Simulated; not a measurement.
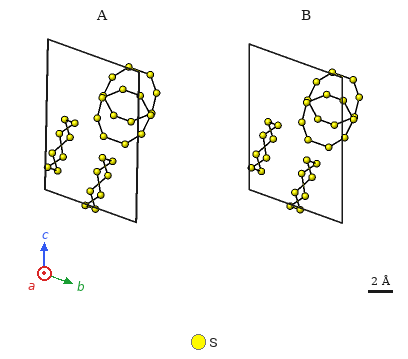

Two geometries of a crystal of S (built on the alpha type), drawn at one scale. One is the start of a relaxation, the other its converged end. A ball-and-stick model of the reduced cell, seen along the a axis. Lengths and directions refer to the drawn axes.

All numbers below come from DFT r2SCAN, scalar-relativistic, plane waves, PAW. Set-up: plane-wave cutoff 600 eV; k-point mesh 4 × 4 × 4; occupations gaussian; smearing width 0.05 eV; no spin polarisation; cell relaxed at fixed volume; force threshold 0.04 eV/Å; at most 40 steps.

Question: Which geometry has the lower energy?

Answer: Structure A is the relaxed one. Case: volume 27.780 Å^3/atom. The largest moves relative to the cell, 0.12 Å, are those of S atoms. The drawn cell changes at constant volume: a = b 8.748 → 8.587 Å (−1.8 %), c 13.085 → 13.461 Å (+2.9 %), α 105.5° → 104.6°, β 105.5° → 104.6°, γ 101.7° → 102.2°. Some distances before and after: S–S 1.986 → 2.057 Å. The space group stays Fddd (No. 70). After 4 accepted moves (5 points after the start) the energy has fallen by 49.1 meV per atom. Largest force component: 1.5 eV/Å at the start, 0.027 eV/Å at the end. Pressure: 5.49 GPa at the start and 0.04 GPa at the end. At 1 point the geometry stayed and the basis and grid were re-selected for the new cell (energy shift of less than 0.05 meV per atom at most each time). The run took 110 s on 16 threads of Intel(R) Xeon(R) 6975P-C (Granite Rapids), with other jobs on the host, peak memory 19 GiB.
